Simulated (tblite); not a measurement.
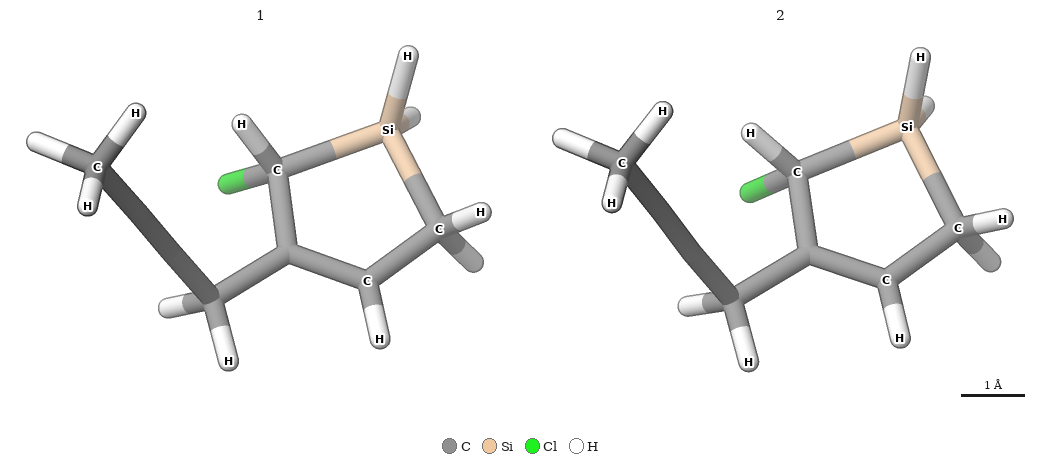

Two geometries of C$_{8}$H$_{11}$ClSi, drawn at one scale. One is the start of a relaxation, the other its converged end. A stick model, seen from a free direction.

Theory: GFN2-xTB geometry optimisation, gas phase (tblite 0.8.0). 

Which one is relaxed?

Answer. Structure 2 is the relaxed one. The atom that moves furthest after the best rigid fit is an H atom (0.25 Å). Largest moves by element: H 0.25 Å, Cl 0.14 Å, C 0.12 Å, Si 0.11 Å. Among the contacts that change: C–C 1.361 → 1.326 Å, C–Cl 1.779 → 1.810 Å, H–Si 1.489 → 1.465 Å, C–C 1.474 → 1.454 Å. Bond angles that change, for instance: Si–C–H 109.6° → 116.8°, Cl–C–H 109.9° → 104.6°, H–C–H 110.3° → 106.2°. The energy falls by 17.7 kJ/mol in 71 geometry steps.

Timing: the GFN2-xTB geometry optimisation behind this (21 atoms in its input) took 1.3 s (wall time) on one thread of Arm Neoverse N1, with a peak memory of 0.18 GiB. The host was shared with other jobs, which can slow a run.
